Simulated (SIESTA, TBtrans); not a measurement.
# Transport through 17 atomic layers of ZnSe(001), Se-terminated, between Ag(100) leads (relaxed at zero bias, lead layers held), part 3 of 3

Aim: how much does the transmission of 17 atomic layers of ZnSe(001), Se-terminated, between Ag(100) leads (relaxed at zero bias, lead layers held) hang on the level of theory, and what does each level cost? The current runs along the third cell vector; the first and last atoms are layers of the leads.

SIESTA 5.4.2 and TBtrans 5.4.2; PBE, numerical atomic orbitals (DZP), PseudoDojo norm-conserving files converted to PSML; other levels are named step by step (the session's first sound run).

So far, transmission at the Fermi level: step 5 (transmission at zero bias, case PBE, DZP, periodic) 4.4e-4. Also open channels of the lead: step 5 1.84.

**7. Transmission at zero bias, case basis SZP**

This step: PBE, numerical atomic orbitals (SZP), PseudoDojo norm-conserving files converted to PSML; Hamiltonian of the periodic cell between leads' self-energies (TBtrans 5.4.2).

The input, TBT.fdf:

```
TS.Voltage 0 eV
TBT.HS DEV.TSHS
%block TBT.k
  12 0 0 0.0
  0 12 0 0.0
  0 0 1 0.0
%endblock TBT.k
%block TBT.Contour.line
  from -1.02 eV to 1.02 eV
  delta 0.04 eV
  method mid-rule
%endblock TBT.Contour.line
TBT.T.Bulk true
TBT.DOS.Gf true
TBT.T.Eig 0
TBT.Elecs.Eta 0.0001 eV
%include DEV.fdf
```

Command:

```
OMP_NUM_THREADS=1 mpirun -n 4 tbtrans TBT.fdf > szp.tbt0.out
```

The program printed:

```text
[set-up: chosen lines alone; mixer, timer, moment and ruler lines and repeats of a warning are left out throughout]
                           *  WELCOME TO TBtrans  *
reinit: Reading from file TBT.fdf
reinit: System Label: DEV
tbt: Number of transport k-points = 74
tbt: Electronic temperature (reference)             =  300.0000 K
tbt: No applied bias
tbt:           >> Electrodes <<
tbt: >> Left
tbt:   Chemical shift                               =    0.000000 eV
tbt:   Electronic temperature                       =  300.000000 K
[...]
tbt:   Electronic temperature                       =  300.000000 K
tbt:   Electrode self-energy imaginary Eta          =  0.1000E-03 eV
ts:              >> TBtrans contour <<
 Left principal cell is perfect!
 Right principal cell is perfect!
Region (27): [A]-device
  [ 9 -- 35 ]
  [ 1 -- 8 ]
  [ 9 -- 14 ]
  [ 36 -- 43 ]
  [ 29 -- 35 ]
Region (6): [TRI] device region
tbt: [memory] sum of electrode and sparse: 8.050 MB
tbt: Estimated file size of DEV.TBT.nc: 8.229 MB
[...]
Currents (ensure entire Fermi function window):
Left -> Right, V [V] / I [A]:  0.00000     V /  0.00000     A
Left -> Right, V [V] / P [W]:  0.00000     V /  0.00000     W
```

Run time: 2.5 min. Hardware: 4 MPI ranks of Arm Neoverse V1, shared host; peak memory 0.2 GiB.

Numbers from this step:

```yaml
transmission_at_the_fermi_level: 2.76e-6
conductance: 2.79e-6 G₀
conductance_per_area: 1.25e9 S/m²
thermopower: 9.580 μV/K
```

One spin. Table of transmission by energy, zero at the Fermi level:

```
energy (eV)  transmission
     -1.000        5.7e-4
     -0.920       0.00444
     -0.800        7.4e-5
     -0.720        4.9e-5
     -0.600        1.9e-5
     -0.520        1.2e-5
     -0.400        7.3e-6
     -0.320        5.6e-6
     -0.200        4.0e-6
     -0.120        3.3e-6
      0.000        2.8e-6
      0.120        2.5e-6
      0.200        2.4e-6
      0.320        2.4e-6
      0.400        2.4e-6
      0.480        2.6e-6
      0.600        2.9e-6
      0.720        3.5e-6
      0.800        4.2e-6
      0.880        5.0e-6
      1.000        7.0e-6
```

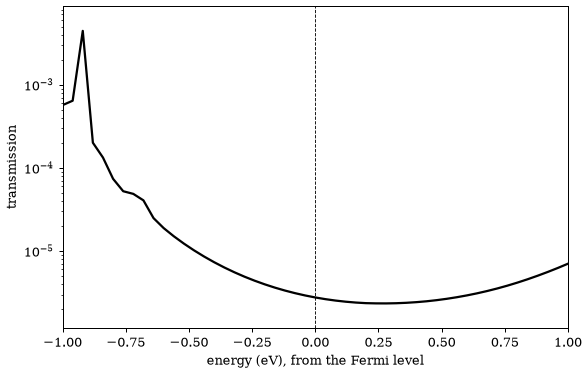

Transmission, plotted against energy.

The conductance is 2.8e-6 G0, 0.0062 times that of the case PBE, DZP, periodic. The thermopower is positive, since T(E) falls through the Fermi level. Per area that is a resistance of 797 Ω µm².

**8. The ladder of levels**

This step: transmission of one junction over levels of basis, functional and code, with cost (SIESTA post-processed).

The levels are set side by side. They share one geometry, unless a row names other leads, so they differ by the settings that each row names.

Times from shared hosts. Ladder, by row:

```
             level  program  T at E_F, sum over listed spins  conductance (G0)  r.m.s. of T(E) from the first row  core-minutes, all zero-bias steps
PBE, DZP, periodic  TBtrans                          4.38e-4           4.48e-4                                  0                               95.1
         basis SZP  TBtrans                          2.76e-6           2.79e-6                           0.009452                              36.42
```

1e-10 stands for smaller values and for energies where a level's lead has no channel. Table of transmission by energy, zero at the Fermi level:

```
energy (eV)  PBE, DZP, periodic  basis SZP
     -1.000             0.00242     5.7e-4
     -0.920              0.0170    0.00444
     -0.880             0.00903     2.0e-4
     -0.760              7.1e-4     5.2e-5
     -0.640              4.6e-4     2.5e-5
     -0.520              3.4e-4     1.2e-5
     -0.400              2.9e-4     7.3e-6
     -0.280              2.8e-4     4.9e-6
     -0.160              3.1e-4     3.6e-6
     -0.040              3.9e-4     2.9e-6
      0.000              4.4e-4     2.8e-6
      0.040              5.0e-4     2.6e-6
      0.160              8.0e-4     2.4e-6
      0.280             0.00157     2.3e-6
      0.400             0.00369     2.4e-6
      0.520             0.00723     2.7e-6
      0.640             0.00752     3.1e-6
      0.760              0.0134     3.8e-6
      0.880              0.0301     5.0e-6
      1.000              0.0191     7.0e-6
```

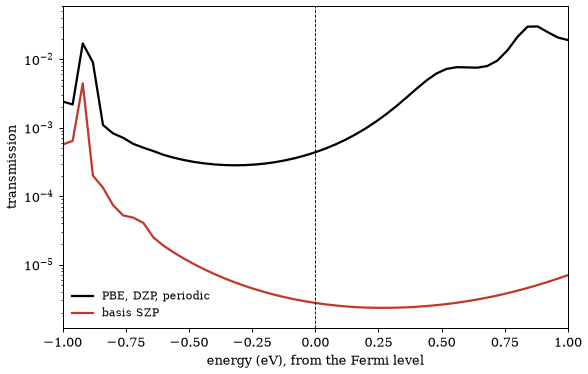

Transmission, plotted against energy.

**9. What came out**

```yaml
conductance_pbe_dzp_periodic: 4.5e-4 G₀
conductance_basis_szp: 2.8e-6 G₀
largest_force_component_left_on_a_free_atom_in_the_relaxation_shown_at_its_settings: 0.0868 eV/Å
```

In words: The conductance is 4.5e-4 G0 by PBE, DZP, periodic and spans 2.8e-6 (basis SZP) to 4.5e-4 G0 (PBE, DZP, periodic) over the 2 levels of the ladder counted here; side tests aren't counted. So the choice decides the result. In the case PBE, DZP, periodic the junction passes 0.024 % of what the lead's channels allow, which is tunnelling. Among rungs that give a conductance the cost spans 36 to 95 core-minutes on shared hosts, where costs within about 30 % count as alike and the number of cycles enters too; no other level comes within 10 % of the conductance by PBE, DZP, periodic. The transverse mesh and the energy step were not refined, so the conductance is not shown to be converged. The barrier is strained to the lead's lattice, with one termination and registry; semilocal functionals give it too small a gap. Of the session's 8 records, 1 is not shown: repeated electrode runs and relaxations, cycles of the same form as earlier ones, some side tests of settings, or summaries that rest on unsound runs.

[Logs are printed without paths, hosts, clocks, repeated set-up lines and the standing remarks that a program may print on its own settings, such as how far it seeks lower states.]

[Hosts, paths, dates, database ids (printed as entryN), source tags and the programs' standing remarks are cut or masked in the printed files.]

[The hand estimate by Mott's formula is printed only where it lies within 25 % of the full integral.]
